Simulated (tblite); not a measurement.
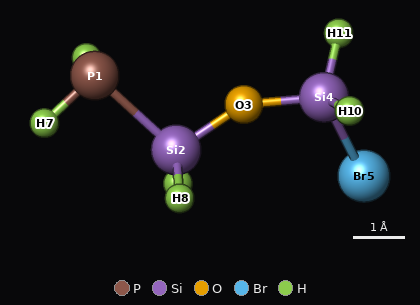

Figure 1. The structure as given in the input (ball-and-stick view, seen on its broad side; atoms are numbered from 1 in the order of the input).

**Run report: Si2PH6BrO, nudged elastic band**

System: Si2PH6BrO.
Method: GFN2-xTB climbing-image nudged elastic band, gas phase (tblite 0.8.0).

**The input**
```
{"job": {"kind": "neb", "xc": "GFN2-xTB", "basis": "xTB", "atoms": [4, 3, 2, 1], "turn": 120}, "charge": 0, "multiplicity": 1}
P      2.429047    -0.585342     0.761101
Si     0.818755     0.485597    -0.345176
O     -0.545683    -0.114775     0.312261
Si    -2.146080    -0.139857     0.456295
Br    -2.987720     0.383994    -1.505664
H      2.500050    -1.668840    -0.098851
H      3.449548     0.081920     0.108360
H      0.840595     1.917514    -0.045646
H      0.717120     0.256938    -1.786502
H     -2.564093     0.898309     1.377000
H     -2.506115    -1.512787     0.740859
```

The first line tells a small driver script what to run in tblite; the rest is the geometry in Å.

Hardware: 1 CPU thread, shared host.

Run as:
```bash
OMP_NUM_THREADS=1 python <driver script> task.json out
```

**What the program printed**
```
image   E - E0 / eV
  0      -0.0000
  1       0.0099
  2       0.0300
  3       0.0543
  4       0.0694
  5       0.0478
  6       0.0046
  7       0.0022
  8       0.0058
```

**Summary**

| quantity | value |
| --- | --- |
| outcome | converged |
| forward barrier | 0.069 eV |
| wall time | 27 s |
| peak memory | 0.18 GiB |

Hardware used: one thread of AMD EPYC. The machine was shared with other jobs.
